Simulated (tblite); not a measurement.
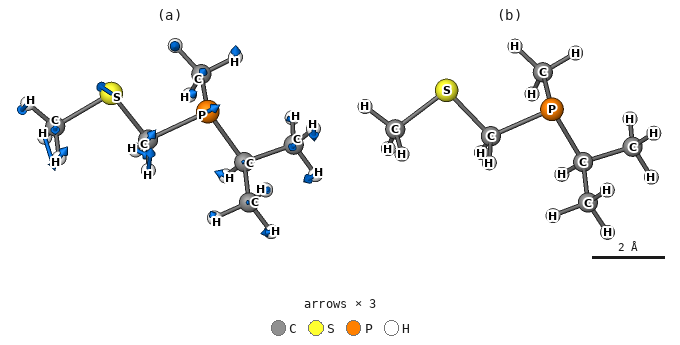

The structure of C6H15PS before (left) and after (right) a relaxation, at one scale. The blue arrows give the displacements, magnified 3 times.

A ball-and-stick model, seen at a tilt.

Level of theory: GFN2-xTB geometry optimisation, gas phase (tblite 0.8.0). 

> What changed between the two?

After 84 geometry steps the energy has fallen by 0.100 eV. The atom that moves furthest after the best rigid fit is an H atom (0.33 Å). Largest moves by element: H 0.33 Å, S 0.30 Å, P 0.15 Å, C 0.15 Å. Near-neighbour distances that change, for instance: C–P 1.841 → 1.866 Å, C–S 1.806 → 1.823 Å, C–H 1.104 → 1.089 Å, C–P 1.876 → 1.883 Å. Among the angles between lasting bonds that change: S–C–P 102.9° → 110.1°, S–C–H 112.2° → 108.6°, C–P–C 99.8° → 96.9°. Cost: 0.73 s on 1 thread of Arm Neoverse V1 (shared host).
